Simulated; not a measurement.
# C on the Hf(0001) surface

C atoms on one face of a Hf(0001) slab of four planes, one for every nine atoms of the outermost plane. The atoms were relaxed with PBE. Deeper planes are drawn paler.

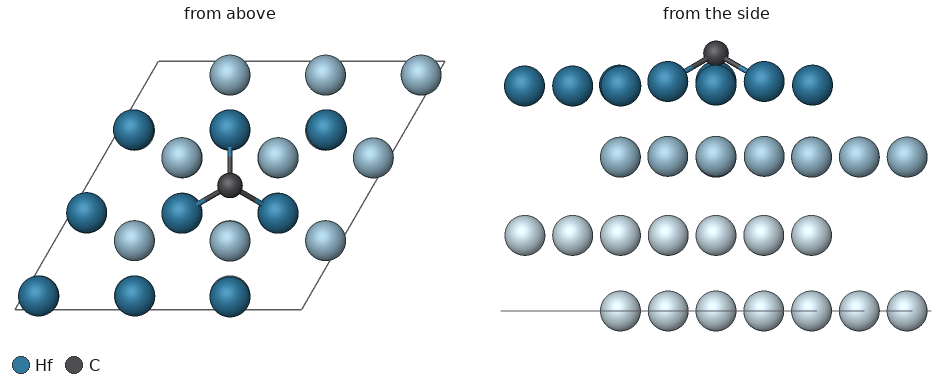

Each C sits in a hollow between three atoms, 1.03 Å above the outermost plane of Hf, with C–Hf distances of 2.09 Å. No atom of the second plane lies below it, which makes it the fcc hollow. Whether another site would be lower in energy isn't told by this run.

The run (relaxation of atoms, PBE, Hf36C, 37 atoms, k-mesh 4×4×1, cutoff 420 eV) took 19 min on 8 threads of Arm Neoverse V2, shared host.
